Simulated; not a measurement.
Abstraction of F: CHBrF2 + Si(CH3)F2 → CHBrF + Si(CH3)F3

Species: CHBrF2 (bromodifluoromethane) `FC(F)Br`, singlet; Si(CH3)F2, doublet; CHBrF `F[CH]Br`, doublet; Si(CH3)F3 (methyltrifluorosilane), singlet. A radical takes F: the energy is the difference in strength between the C–F bond broken and the Si–F bond made.

Shapes, held fixed at every level: PBE0-D4/def2-TZVP. Programs: an electronic-structure code. The zero-point and thermal change to 298 K, harmonic and unscaled (PBE0-D4/def2-TZVP), is -3.8 kJ/mol.

```tsv
level	kind	ΔH(298 K) (kJ/mol)	less CCSD(T)/def2-TZVPP
HF/def2-TZVPP	Hartree–Fock	-222.0	-20.1
SPW92/def2-TZVPP	LDA	-165.9	+36.0
PBE-D4/def2-TZVPP	GGA	-172.1	+29.8
wB97M-V/def2-TZVPP	range-separated hybrid	-197.8	+4.1
B2PLYP/def2-TZVPP	double hybrid	-200.1	+1.8
CCSD(T)/def2-SVP	coupled cluster or CI	-175.1	+26.8
CCSD(T)/def2-TZVPP	coupled cluster or CI	-201.9	0.0
```

The highest level, CCSD(T)/def2-TZVPP, gives ΔH(298 K) = -201.9 kJ/mol; the levels span -222.0 to -165.9. The column of differences is taken from that level and isn't an error. No measured value is set beside it here. Open shells run unrestricted. Relativity is left out for Br. Outer-core shells of Br are correlated, in sets that cover them unevenly.

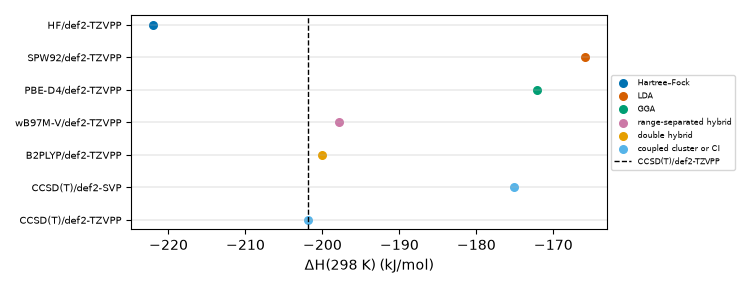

The values of the table, level by level.

Time and hardware: 28 timed runs behind this (inputs of 4 to 8 atoms) took 0.6 to 71 s of wall time each (median 3.7 s), on 2 to 4 threads of Arm Neoverse V1 (where recorded). Of these: PBE-D4/def2-TZVPP single point (4 runs), 1.1 to 2.5 s each; PBE0-D4/def2-TZVP vibrational analysis (4 runs), 22 to 71 s each. This isn't a like-for-like benchmark. Some hosts were shared with other jobs. The program was a development build.
